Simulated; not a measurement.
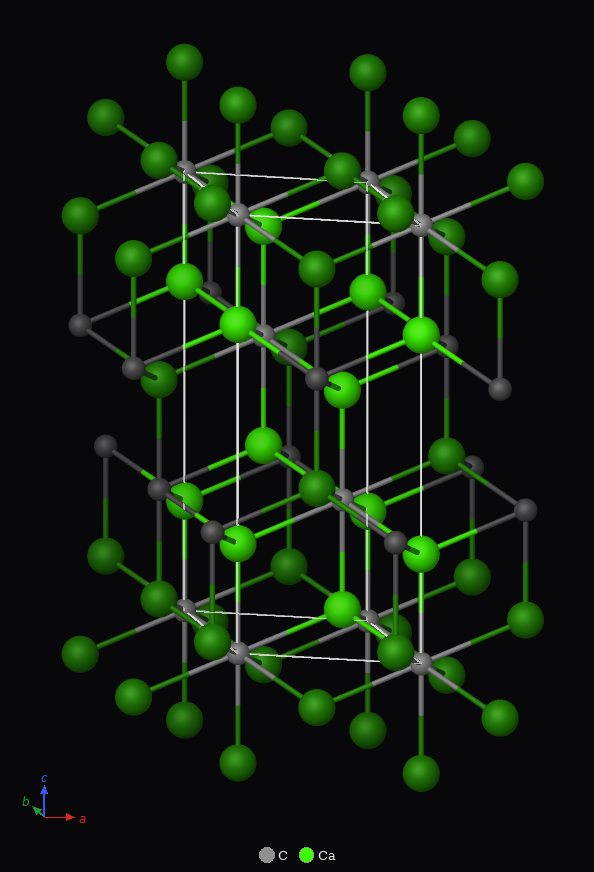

Shown here is a ball-and-stick view of the crystal, taken slightly off an axis. One conventional unit cell is framed, with atoms on its boundary repeated. Outside the box, the atoms bonded to those within are drawn, in fainter colours.

Ca2C, space group R-3m (No. 166), a = 4.473 Å, b = 4.473 Å, c = 10.711 Å, α = 90.00°, β = 90.00°, γ = 120.00°. The structure was taken from a structure type filled with these elements by a generator (whether the compound takes this form wasn't checked). The cell was then strained or its atoms displaced on purpose. A calculation with the program used it as input.

This one geometry was computed with an electronic-structure code (DFT, plane waves, PAW) at three levels of theory: HSE06, r2SCAN and PBE. It was relaxed with r2SCAN and then strained.

Q: How does the band gap change with the level of theory?

A: PBE: a gap of 0.20 eV, direct; r2SCAN: a gap of 0.40 eV, direct; HSE06: a gap of 0.81 eV, direct.

Q: Collect the results in a table.

A:
| level | cutoff (eV) | k-mesh of the run's cell | gap (eV) | pressure (GPa) |
| --- | --- | --- | --- | --- |
| HSE06 | 420 | 6×6×6 | 0.81 | -0.2 |
| r2SCAN | 500 | 8×8×8 | 0.40 | -0.5 |
| PBE | 420 | 8×8×8 | 0.20 | 0.2 |

Gaps are taken on the k-mesh, the band path or extra points of each run.

Wall-clock times with 3 atoms in the input: PBE single point, 1.5 s; r2SCAN single point, 3.7 s; HSE06 single point, 41 s. They ran on 4 threads (processor not recorded). The times give a sense of scale, and aren't a controlled comparison. The program was a development build.
